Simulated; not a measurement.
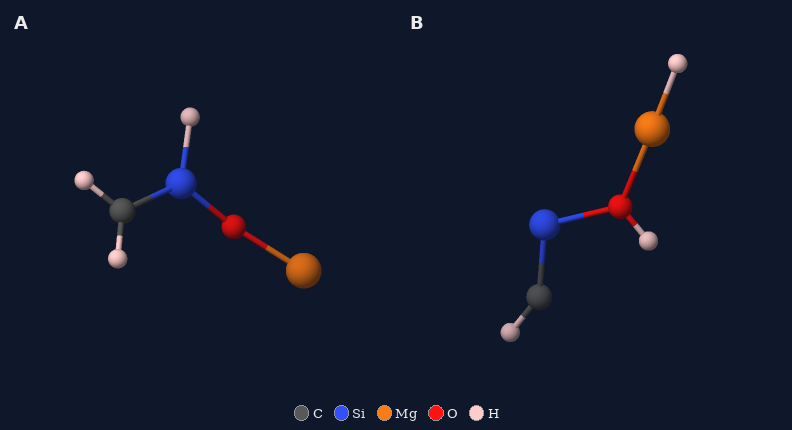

2 stationary structures of one formula. The species has charge +1 and is a spin singlet. Geometries: PBE0-D4/def2-TZVP. Electronic energies: r2SCAN-D4/def2-TZVPP, without zero-point energy. No frequency run is at hand to confirm each as a minimum. Each is one conformer, not always the lowest.

> Which is lowest in energy, and by how much?

A is lowest (C1); B lies 313.6 kJ/mol above it (Cs).

Timing: of two timed runs behind this (r2SCAN-D4/def2-TZVPP; inputs of 7 atoms), the shorter needed 4.5 s of wall time and the longer 12 s, on 2 threads of Arm Neoverse V1. The hosts were shared, and the program was a development build.
